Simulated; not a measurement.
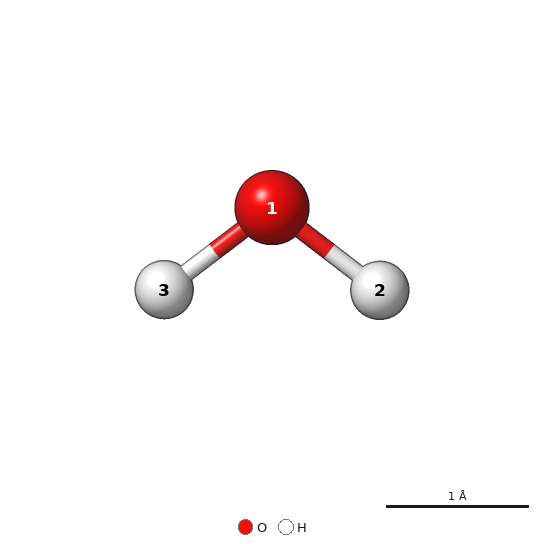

Numbered structure. The computed structure is the end point of a PBE0-D4/def2-TZVP optimisation.

Question: Describe the coordination of atom 1.

Answer: O1 has 2 neighbours (H2 at 0.96, H3 at 0.96 Å); the arrangement is bent.

Cost: the PBE0-D4/def2-TZVP relaxation behind this (3 atoms in its input) took 0.95 s (wall time) on 4 threads of Arm Neoverse N1. The host was shared, so the time is rough. The program was a development build.
